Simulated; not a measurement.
# Ho2C3: one candidate of a structure search, part 2 of 4

The task: take a trial cell of Ho2C3 to zero force and stress.

DFT PBE, scalar-relativistic, plane waves, PAW; 4f electrons in the core of a trivalent norm-conserving potential. The steps go on from the part before.

**3. A loose first relaxation**

input.yaml

```yaml
crystal:
  lattice:
    - [3.57908785, 0.0, 0.0]
    - [0.0, 3.57908785, 0.0]
    - [0.0, 0.0, 6.67994908]
  atoms:
    - { symbol: Ho, position: [0.0, 0.5, 0.5] }
    - { symbol: Ho, position: [0.5, 0.0, 0.5] }
    - { symbol: C, position: [0.5, 0.5, 0.22528871] }
    - { symbol: C, position: [0.5, 0.5, 0.77471129] }
    - { symbol: C, position: [0.5, 0.5, 0.5] }
basis:
  ecutwfc: 690
kpoints:
  mp_grid: { grid: [6, 6, 4] }
hamiltonian:
  xc: pbe
  pseudopotentials:
    kind: paw
    paw: { Ho: "pseudopotentials/pbe/nc/lanthanide_3plus/Ho.nc.paw" }
scf:
  occupations: { method: gaussian, width: 0.1 }
  lower_state_search: "off"
output:
  forces: true
  stress: true
  eigenvalues: true
relax:
  adjacent_minimum: "off"
  f_tol: 0.04
  max_steps: 70
  cell: { stress_tol: 0.4 }
```

Command:

```sh
dft run input.yaml --threads 1 --pin off --max-ram 2560MiB --backend cpu --events-out ev --progress --plain --runs-dir out
```

What it wrote:

```text
Warning: RAYON_NUM_THREADS=1 ignored (pool sized by the plan → 1); use --threads N
Ho: read from a norm-conserving record beside PAW files; such a site has no one-centre terms, and under a hybrid no exact exchange with its core (scaled_semilocal), whatever hamiltonian.pseudopotentials.frozen_core_exchange says
Engine: dft, aarch64-unknown-linux-gnu
Pseudopotentials: kind: paw
Pseudopotential: Ho, nc, valence charge 11, recommended cutoff 680.284656 eV (normal), <dir>
Pseudopotential: C, paw, valence charge 4, recommended cutoff 420 eV (normal), C.paw
Functional definition: PBE
  parameter kappa = 0.804
  parameter beta = 0.06672455060314922
  exchange = pbe_x(kappa = kappa, mu = beta*pi^2/3)
  correlation = pbe_c(beta = beta)
Crystal: 5 atoms, lattice volume = 85.569 Å³
Basis set: ecut = 690 eV, 3517 PW (Γ), exchange–correlation on 64×64×120 points (8 copies of the dense FFT grid, shifted against one another)
Bands: 22, of which v1, the nominal top of the filled ones, is band 17 counted from 1 (16 counted from 0)
Symmetry: 16 space group operations
Space group: P4/mmm (ITA 123), of the structure as read, at distance tolerance 4.4e-5 Å
k-points: 30 of 144
Non-local potential: Ho, projectors of the file, l = 0: 2, l = 1: 2, l = 2: 2, l = 3: 1
Non-local potential: C, projectors of the file, l = 0: 2, l = 1: 2, l = 2: 1
PAW form: soft (Blöchl's): semilocal exchange-correlation on the pseudo side does not see the compensation charge
PAW one-centre angular grid: C, 110 points (default); XC on 64 Gauss nodes
Initial density: superposition of atomic densities (chi_scale 0.1, normalization cell, long waves kept (reshape's long-wave potential 0.17 eV rms))
Initial wavefunctions: pseudopotential atomic-orbital guess
Functional: x = pbe(κ = 0.804, μ = 0.2195149727645171), c = pbe(β = 0.06672455060314922)
SCF iter   1: F=—  HF=-3148.137058 eV  |F-HF|=—  |Δ(HF+E_count)|=         —  Δρ=2.08e-1  dr2=1.14e2  ethr=3.10e-3  ⟨swp⟩=7.5  Hψ=4129  notcnv=0
preconditioner: auto → LDOS  [metal: Δε(μ)=0.039 eV  Ē_g=7.789 eV  σ=0.100 eV  W_gap=0.21  n_scr=16 (ndim 8)  ℏωp=16.9 eV  f_vac=0.101  D(μ)=2.55/eV (n_scr^D=16)  β→1.0]
SCF iter   2: F=—  HF=-3139.724679 eV  |F-HF|=—  |Δ(HF+E_count)|=    8.41e0  Δρ=1.56e-1  dr2=5.86e1  ethr=3.10e-3  ⟨swp⟩=4.9  Hψ=2180  notcnv=0  defer=17
SCF iter   3: F=—  HF=-3132.430606 eV  |F-HF|=—  |Δ(HF+E_count)|=    7.29e0  Δρ=5.05e-2  dr2=1.77e0  ethr=3.10e-3  ⟨swp⟩=4.4  Hψ=1897  notcnv=0  defer=13
SCF iter   4: F=—  HF=-3132.064926 eV  |F-HF|=—  |Δ(HF+E_count)|=   3.66e-1  Δρ=1.83e-2  dr2=6.44e-1  ethr=3.10e-3  ⟨swp⟩=3.3  Hψ=1357  notcnv=0  defer=11
SCF iter   5: F=—  HF=-3131.991984 eV  |F-HF|=—  |Δ(HF+E_count)|=   7.29e-2  Δρ=4.07e-3  dr2=1.51e-2  ethr=1.89e-3  ⟨swp⟩=2.0  Hψ=1102  notcnv=0  defer=11
SCF iter   6: F=—  HF=-3131.990103 eV  |F-HF|=—  |Δ(HF+E_count)|=   1.88e-3  Δρ=1.44e-3  dr2=1.80e-3  ethr=4.43e-5  ⟨swp⟩=2.0  Hψ=1081  notcnv=0  defer=10
SCF iter   7: F=—  HF=-3131.990006 eV  |F-HF|=—  |Δ(HF+E_count)|=   9.76e-5  Δρ=2.33e-4  dr2=5.37e-5  ethr=5.31e-6  ⟨swp⟩=2.0  Hψ=973  notcnv=0  defer=10
SCF iter   8: F=—  HF=-3131.990015 eV  |F-HF|=—  |Δ(HF+E_count)|=   9.53e-6  Δρ=2.83e-5  dr2=6.91e-7  ethr=1.58e-7  ⟨swp⟩=2.5  Hψ=1156  notcnv=0  defer=10
SCF iter   9: F=-3131.990016 eV  HF=-3131.990016 eV  |F-HF|=5.72e-8  |Δ(HF+E_count)|=   4.03e-7  Δρ=7.31e-6  dr2=7.66e-8  ethr=2.94e-10  ⟨swp⟩=11.8  Hψ=4681  notcnv=0
SCF 1 converged in 9 iterations: F = -3131.990016 eV  dr2 = 7.66e-8
relax step   1: F+E_penalty+E_count = -3131.99001576 eV  Δ(F+E_penalty+E_count) = +0.000e0 eV  max|allowed force component| = 3.621e0 eV/Å  Δτ_max = 0.0000 Å  P = +60.494 GPa  Ω = 85.569 Å³  (9 SCF iters, dr2 threshold 1.00e-7 eV, accepted)
Crystal: 5 atoms, lattice volume = 92.984 Å³
Basis set: ecut = 690 eV, 3785 PW (Γ), exchange–correlation on 64×64×120 points (8 copies of the dense FFT grid, shifted against one another)
Initial density: handed on by an earlier stage of this run
Initial wavefunctions: those handed on with the density
SCF iter   1: F=—  HF=-3137.889081 eV  |F-HF|=—  |Δ(HF+E_count)|=         —  Δρ=3.74e-2  dr2=3.76e0  ethr=3.10e-3  ⟨swp⟩=10.0  Hψ=4155  notcnv=0
preconditioner: auto → LDOS  [metal: Δε(μ)=0.045 eV  Ē_g=6.757 eV  σ=0.100 eV  W_gap=0.25  n_scr=16 (ndim 8)  ℏωp=16.3 eV  f_vac=0.184  D(μ)=3.34/eV (n_scr^D=28)  β→1.0]
SCF iter   2: F=—  HF=-3137.484908 eV  |F-HF|=—  |Δ(HF+E_count)|=   4.04e-1  Δρ=1.58e-2  dr2=4.14e-1  ethr=3.10e-3  ⟨swp⟩=2.8  Hψ=1270  notcnv=0  defer=18
SCF iter   3: F=—  HF=-3137.422550 eV  |F-HF|=—  |Δ(HF+E_count)|=   6.24e-2  Δρ=2.40e-3  dr2=6.72e-3  ethr=1.22e-3  ⟨swp⟩=2.1  Hψ=1048  notcnv=0  defer=19
SCF iter   4: F=—  HF=-3137.422219 eV  |F-HF|=—  |Δ(HF+E_count)|=   3.30e-4  Δρ=5.92e-4  dr2=2.19e-4  ethr=1.98e-5  ⟨swp⟩=2.6  Hψ=1280  notcnv=0  defer=13
SCF iter   5: F=—  HF=-3137.422238 eV  |F-HF|=—  |Δ(HF+E_count)|=   1.87e-5  Δρ=1.63e-4  dr2=3.16e-5  ethr=6.44e-7  ⟨swp⟩=2.0  Hψ=996  notcnv=0  defer=13
SCF iter   6: F=—  HF=-3137.422237 eV  |F-HF|=—  |Δ(HF+E_count)|=   1.27e-6  Δρ=5.03e-5  dr2=3.33e-6  ethr=9.30e-8  ⟨swp⟩=2.2  Hψ=1077  notcnv=0  defer=13
SCF iter   7: F=-3137.422237 eV  HF=-3137.422236 eV  |F-HF|=3.86e-8  |Δ(HF+E_count)|=   3.81e-7  Δρ=1.15e-5  dr2=8.86e-8  ethr=1.47e-9  ⟨swp⟩=10.7  Hψ=3921  notcnv=0
SCF 2 converged in 7 iterations: F = -3137.422237 eV  dr2 = 8.86e-8
relax step   2: F+E_penalty+E_count = -3137.42223650 eV  Δ(F+E_penalty+E_count) = -5.432e0 eV  max|allowed force component| = 4.196e0 eV/Å  Δτ_max = 0.0593 Å  P = +44.190 GPa  Ω = 92.984 Å³  energy of the carried Pulay correction = -5.994e-4 eV  (7 SCF iters, dr2 threshold 5.00e-7 eV, accepted)
Crystal: 5 atoms, lattice volume = 99.662 Å³
Basis set: ecut = 690 eV, 4079 PW (Γ), exchange–correlation on 64×64×120 points (8 copies of the dense FFT grid, shifted against one another)
SCF iter   1: F=—  HF=-3143.348417 eV  |F-HF|=—  |Δ(HF+E_count)|=         —  Δρ=4.16e-2  dr2=3.71e0  ethr=3.10e-3  ⟨swp⟩=11.0  Hψ=4136  notcnv=0
preconditioner: auto → LDOS  [insulator: Δε(μ)=0.161 eV  Ē_g=7.154 eV  σ=0.100 eV  W_gap=0.72  n_scr=20 (ndim 8)  ℏωp=15.8 eV  f_vac=0.200  D(μ)=0.72/eV (n_scr^D=2)  ε∞_Penn≈5.9  β→1.0]
SCF iter   2: F=—  HF=-3144.407411 eV  |F-HF|=—  |Δ(HF+E_count)|=    1.06e0  Δρ=6.86e-2  dr2=1.17e1  ethr=3.10e-3  ⟨swp⟩=4.1  Hψ=1688  notcnv=0  defer=11  recentre
SCF iter   3: F=—  HF=-3142.797703 eV  |F-HF|=—  |Δ(HF+E_count)|=    1.61e0  Δρ=8.09e-3  dr2=1.24e-1  ethr=3.10e-3  ⟨swp⟩=3.0  Hψ=1431  notcnv=0  defer=15
SCF iter   4: F=—  HF=-3142.777858 eV  |F-HF|=—  |Δ(HF+E_count)|=   1.98e-2  Δρ=1.44e-3  dr2=2.11e-3  ethr=3.65e-4  ⟨swp⟩=2.1  Hψ=1058  notcnv=0  defer=8
SCF iter   5: F=—  HF=-3142.777834 eV  |F-HF|=—  |Δ(HF+E_count)|=   2.35e-5  Δρ=3.24e-4  dr2=6.53e-5  ethr=6.20e-6  ⟨swp⟩=2.3  Hψ=1104  notcnv=0  defer=8
SCF iter   6: F=—  HF=-3142.777867 eV  |F-HF|=—  |Δ(HF+E_count)|=   3.30e-5  Δρ=7.61e-5  dr2=2.96e-6  ethr=1.92e-7  ⟨swp⟩=2.1  Hψ=1011  notcnv=0  defer=8
SCF iter   7: F=-3142.777870 eV  HF=-3142.777870 eV  |F-HF|=7.18e-8  |Δ(HF+E_count)|=   2.59e-6  Δρ=1.61e-5  dr2=2.37e-7  ethr=1.47e-9  ⟨swp⟩=10.8  Hψ=3964  notcnv=0
SCF 3 converged in 7 iterations: F = -3142.777870 eV  dr2 = 2.37e-7
relax step   3: F+E_penalty+E_count = -3142.77786988 eV  Δ(F+E_penalty+E_count) = -5.356e0 eV  max|allowed force component| = 4.837e0 eV/Å  Δτ_max = 0.1246 Å  P = +33.030 GPa  Ω = 99.662 Å³  energy of the carried Pulay correction = -1.098e-3 eV  (7 SCF iters, dr2 threshold 5.00e-7 eV, accepted)
[... from here on, the SCF cycles and remarks between the steps are left out ...]
relax step   4: F+E_penalty+E_count = -3147.42755681 eV  Δ(F+E_penalty+E_count) = -4.650e0 eV  max|allowed force component| = 2.560e0 eV/Å  Δτ_max = 0.1675 Å  P = +26.722 GPa  Ω = 105.708 Å³  energy of the carried Pulay correction = -1.521e-3 eV  (8 SCF iters, dr2 threshold 5.00e-7 eV, accepted)
relax step   5: F+E_penalty+E_count = -3149.53952106 eV  Δ(F+E_penalty+E_count) = -2.112e0 eV  max|allowed force component| = 2.484e0 eV/Å  Δτ_max = 0.0998 Å  P = +21.139 GPa  Ω = 113.558 Å³  energy of the carried Pulay correction = -2.031e-3 eV  (8 SCF iters, dr2 threshold 5.00e-7 eV, accepted)
relax step   6: F+E_penalty+E_count = -3150.79554906 eV  Δ(F+E_penalty+E_count) = -1.256e0 eV  max|allowed force component| = 3.613e-1 eV/Å  Δτ_max = 0.0042 Å  P = +8.268 GPa  Ω = 127.032 Å³  energy of the carried Pulay correction = -2.821e-3 eV  (8 SCF iters, dr2 threshold 5.00e-7 eV, accepted)
relax step   7: F+E_penalty+E_count = -3151.19464820 eV  Δ(F+E_penalty+E_count) = -3.991e-1 eV  max|allowed force component| = 5.125e-2 eV/Å  Δτ_max = 0.0174 Å  P = +0.826 GPa  Ω = 140.014 Å³  energy of the carried Pulay correction = -3.496e-3 eV  (8 SCF iters, dr2 threshold 5.00e-7 eV, accepted)
relax step   8: F+E_penalty+E_count = -3151.19967700 eV  Δ(F+E_penalty+E_count) = -5.029e-3 eV  max|allowed force component| = 1.172e-2 eV/Å  Δτ_max = 0.0045 Å  P = +0.119 GPa  Ω = 141.830 Å³  energy of the carried Pulay correction = -3.584e-3 eV  (7 SCF iters, dr2 threshold 5.00e-7 eV, accepted)
relax step   9: F+E_penalty+E_count = -3151.52255054 eV  Δ(F+E_penalty+E_count) = -3.229e-1 eV  max|allowed force component| = 1.352e-2 eV/Å  Δτ_max = 0.0000 Å  P = +2.011 GPa  Ω = 141.830 Å³  stress off target by 2.74e0 GPa  SCF on the basis re-selected at this cell (its energy is not comparable with the rows above)  (7 SCF iters)
relax step  10: F+E_penalty+E_count = -3151.56534696 eV  Δ(F+E_penalty+E_count) = -4.280e-2 eV  max|allowed force component| = 1.548e-1 eV/Å  Δτ_max = 0.0678 Å  P = +1.077 GPa  Ω = 151.359 Å³  energy of the carried Pulay correction = -6.974e-4 eV  (7 SCF iters, dr2 threshold 5.00e-7 eV, accepted)
relax step  11: F+E_penalty+E_count = -3151.57771257 eV  Δ(F+E_penalty+E_count) = -1.237e-2 eV  max|allowed force component| = 2.414e-1 eV/Å  Δτ_max = 0.0609 Å  P = +0.544 GPa  Ω = 160.197 Å³  energy of the carried Pulay correction = -1.619e-3 eV  (7 SCF iters, dr2 threshold 5.00e-7 eV, accepted)
relax step  12: F+E_penalty+E_count = -3151.57992598 eV  Δ(F+E_penalty+E_count) = -2.213e-3 eV  max|allowed force component| = 1.312e-1 eV/Å  Δτ_max = 0.0044 Å  P = -0.107 GPa  Ω = 162.678 Å³  energy of the carried Pulay correction = -1.858e-3 eV  (7 SCF iters, dr2 threshold 5.00e-7 eV, accepted)
relax step  13: F+E_penalty+E_count = -3151.58028001 eV  Δ(F+E_penalty+E_count) = -3.540e-4 eV  max|allowed force component| = 2.789e-4 eV/Å  Δτ_max = 0.0008 Å  P = -0.000 GPa  Ω = 162.488 Å³  energy of the carried Pulay correction = -1.839e-3 eV  (5 SCF iters, dr2 threshold 5.00e-7 eV, accepted)
Basis set: ecut = 690 eV, 6699 PW (Γ), exchange–correlation on 90×90×128 points (8 copies of the dense FFT grid, shifted against one another)
iter 1 solved again at ethr=1.60e-7 eV; its pass at ethr=3.10e-3 eV (dr2=5.43e-5 eV) is discarded
SCF iter   1: F=—  HF=-3151.585586 eV  |F-HF|=—  |Δ(HF+E_count)|=         —  Δρ=2.63e-4  dr2=8.48e-6  ethr=1.60e-7  ⟨swp⟩=4.8  Hψ=5892  notcnv=0
preconditioner: auto → Resta (q_TF=auto, 2.102 Å⁻¹)  ε∞=4.9  [insulator: Δε(μ)=0.310 eV  Ē_g=5.904 eV  σ=0.100 eV  W_gap=0.97  n_scr=28 (ndim 8)  ℏωp=11.7 eV  f_vac=0.336  D(μ)=0.28/eV (n_scr^D=0)  ε∞_Penn≈4.9]
SCF iter   2: F=—  HF=-3151.585589 eV  |F-HF|=—  |Δ(HF+E_count)|=   2.82e-6  Δρ=1.35e-4  dr2=2.24e-6  ethr=2.49e-8  ⟨swp⟩=2.1  Hψ=963  notcnv=0
SCF iter   3: F=—  HF=-3151.585616 eV  |F-HF|=—  |Δ(HF+E_count)|=   2.70e-5  Δρ=4.88e-6  dr2=5.13e-8  ethr=6.59e-9  ⟨swp⟩=2.7  Hψ=1202  notcnv=0
SCF iter   4: F=—  HF=-3151.585616 eV  |F-HF|=—  |Δ(HF+E_count)|=   5.81e-9  Δρ=1.79e-6  dr2=1.30e-8  ethr=1.51e-10  ⟨swp⟩=2.1  Hψ=1091  notcnv=0
SCF iter   5: F=-3151.585616 eV  HF=-3151.585616 eV  |F-HF|=1.70e-9  |Δ(HF+E_count)|=   2.10e-9  Δρ=7.99e-7  dr2=3.05e-9  ethr=9.41e-12  ⟨swp⟩=6.0  Hψ=3429  notcnv=0
SCF 14 converged in 5 iterations: F = -3151.585616 eV  dr2 = 3.05e-9
relax step  14: F+E_penalty+E_count = -3151.58561624 eV  Δ(F+E_penalty+E_count) = -5.336e-3 eV  max|allowed force component| = 1.099e-3 eV/Å  Δτ_max = 0.0000 Å  P = +0.050 GPa  Ω = 162.488 Å³  stress off target by 1.08e-1 GPa  SCF on the basis re-selected at this cell (its energy is not comparable with the rows above)  (5 SCF iters)
basis re-selected at this cell: Δ(F+E_penalty+E_count) = -5.336e-3 eV, ΔP = +0.050 GPa vs the last step (what re-selecting the basis moved, of the pressure what is left beyond the Pulay correction that the steps carried, after the strain that the cell walked since its last selection, with what the two solves' SCF thresholds leave and, on support functions, any second-order correction that the steps lacked; it is no measure of the basis error at this ecutwfc). The dense FFT grid was sized anew with the basis: this SCF ran on 45×45×64 points, the steps before it on 40×40×60, so part of this shift can come from that change (see relax.cell in the input reference). This SCF's stress stands 1.08e-1 GPa from its target on what of the cell is left free (relax.cell.stress_tol is 4.00e-1 GPa) and its largest allowed force component is 1.10e-3 eV/Å (relax.f_tol is 4.00e-2 eV/Å): within both
SCF converged after 5 iterations
Free energy (F): -3151.585616 eV
Harris-Foulkes:  -3151.585616 eV  (|F-HF|=1.70e-9)
Internal energy: -3151.584196 eV  (E = F + TS)
E sigma→0 (E₀):  -3151.584906 eV
Entropy (-TS):   -0.001420 eV (-0.284 meV/atom)
Fermi energy:    2.517820 eV
--- Per-component energies (eV) ---
  E_band       = -500.467711
  E_kinetic    = 852.476980
  E_local      = -3689.175766  (includes V_loc(G=0)·N_el)
  E_nonlocal   = 111.971401
  E_hartree    = 1412.985876
  E_xc         = -745.127567
  E_vxc        = -583.136017  (∫ρ·V_xc dr)
  E_paw        = -296.616231  (= ΣΔE_a)
  E_vpaw       = -18.573661  (= ΣTr[D̂ρ^β])
  E_aug_tail   = 0.000003  (compensation charges beyond the density's cutoff)
  E_ewald      = -798.098892
  E_smearing   = -0.001420  (= −TS)
  E_closure    = -0.000000  (closes the sum)
  Σ components = -3151.585616   (vs F -3151.585616, Δ=0.00e0)
--- Forces (eV/Å), atoms counted from 1 ---
  atom   1  Ho    -0.00000000    -0.00000000    -0.00000000
  atom   2  Ho     0.00000000    -0.00000000     0.00000000
  atom   3  C     -0.00000000     0.00000000     0.00109914
  atom   4  C      0.00000000     0.00000000    -0.00109914
  atom   5  C     -0.00000000     0.00000000     0.00000000
  max |Σ_I F_I| component: 6.78e-29 eV/Å
--- Stress (GPa, compression-positive) ---
        0.021142       0.000000      -0.000000
        0.000000       0.021142      -0.000000
       -0.000000      -0.000000       0.108161
  P = ⅓ Tr σ = 0.0501 GPa (0.501 kbar)
--- Band table (eV; the first three rows and the last of 30) ---
  k-point 0: bands = ["-47.0742", "-47.0069", "-22.1816", "-22.1816", "-21.9284", "-21.7876", "-21.6655", "-21.6655", "-13.7199", "-9.5208", "-1.7099", "-1.7099", "-1.2383", "0.5145", "0.5751", "0.6649", "0.6649", "2.0069", "5.3712", "5.8132", "5.8920", "5.8920"]
  k-point 1: bands = ["-47.0742", "-47.0069", "-22.1816", "-22.1816", "-21.9284", "-21.7876", "-21.6655", "-21.6655", "-13.7198", "-9.5217", "-1.7089", "-1.7089", "-1.1816", "0.4744", "0.5227", "0.6597", "0.6597", "2.0070", "5.4352", "5.8429", "5.8896", "5.8896"]
  k-point 2: bands = ["-47.0742", "-47.0069", "-22.1816", "-22.1816", "-21.9284", "-21.7876", "-21.6655", "-21.6655", "-13.7197", "-9.5226", "-1.7079", "-1.7079", "-1.1186", "0.3762", "0.5230", "0.6545", "0.6545", "2.0071", "5.5282", "5.8736", "5.8873", "5.8873"]
  k-point 29: bands = ["-47.0401", "-47.0401", "-22.5315", "-22.1890", "-21.8497", "-21.8497", "-21.6083", "-21.5616", "-12.3713", "-9.8279", "-4.0985", "-4.0985", "-0.4884", "0.5704", "2.1631", "2.1631", "2.8988", "3.5134", "3.5134", "3.9868", "4.0325", "4.0325"]
--- Relaxed structure (12 steps of the walk, 12 accepted, 2 SCFs on fresh bases) ---
  F+E_penalty+E_count = -3151.58561624 eV   max|allowed force component| = 1.099e-3 eV/Å   (the final SCF, on the basis selected at the relaxed cell)
  cell:  # Å, volume = 162.4880 Å³
    - [4.73083203541539, -1.5764733317566278e-34, 0.0]
    - [-5.163255679590506e-33, 4.73083203541539, 0.0]
    - [0.0, 0.0, 7.260161113377993]
  atoms:
    - { symbol: Ho, position: [-3.9937581599173596e-36, 0.49999999999999994, 0.5] }
    - { symbol: Ho, position: [0.49999999999999994, 1.2822065671314075e-36, 0.5] }
    - { symbol: C, position: [0.49999999999999994, 0.49999999999999994, 0.316777642436547] }
    - { symbol: C, position: [0.49999999999999994, 0.49999999999999994, 0.6832223575634531] }
    - { symbol: C, position: [0.49999999999999994, 0.49999999999999994, 0.5] }
```

Run time: 2 min. Hardware: 1 thread of Arm Neoverse V2, shared host; peak memory 0.52 GiB.

Step by step:

```
step  E - E(step 1) (eV/cell)  largest force component (eV/Å)  pressure (GPa)  volume (Å³)
   1                   0.0000                          3.6213           60.49        85.57
   2                  -5.4322                          4.1963           44.19        92.98
   3                 -10.7879                          4.8375           33.03        99.66
   4                 -15.4375                          2.5597           26.72       105.71
   5                 -17.5495                          2.4840           21.14       113.56
   6                 -18.8055                          0.3613            8.27       127.03
   7                 -19.2046                          0.0513            0.83       140.01
   8                 -19.2097                          0.0117            0.12       141.83
   9                 -19.5325                          0.0135            2.01       141.83
  10                 -19.5753                          0.1548            1.08       151.36
  11                 -19.5877                          0.2414            0.54       160.20
  12                 -19.5899                          0.1312           -0.11       162.68
  13                 -19.5903                          0.0003            0.00       162.49
  14                 -19.5956                          0.0011            0.05       162.49
```

Step 1 is the start. Steps 9, 14 each repeat the geometry before them on a plane-wave basis chosen anew, so the energy can jump there without any move.

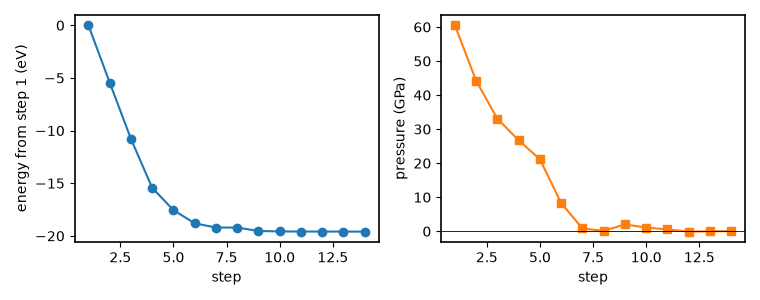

Energy and pressure along the relaxation.

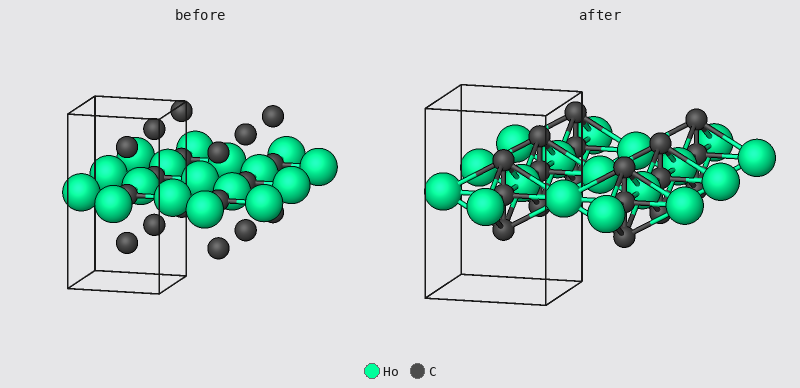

The structure before (left) and after (right) the relaxation, drawn at the same scale.

|  | before | after | change |
| --- | --- | --- | --- |
| a (Å) | 3.579 | 4.731 | +32.2 % |
| b (Å) | 3.579 | 4.731 | +32.2 % |
| c (Å) | 6.680 | 7.260 | +8.7 % |
| volume (Å³/atom) | 17.11 | 32.50 | +89.9 % |
| shortest distance (Å) | 1.790 | 1.330 | -25.7 % |
| space group (0.01 Å) | P4/mmm | P4/mmm | same |

The end holds layers, chains or molecules that no bond joins, and this functional has no dispersion term, so the space between them comes out too large.

The run keeps the 16 symmetry operations of the start, so it could not have lowered the symmetry.

(Part 2 of 4 ends here.)
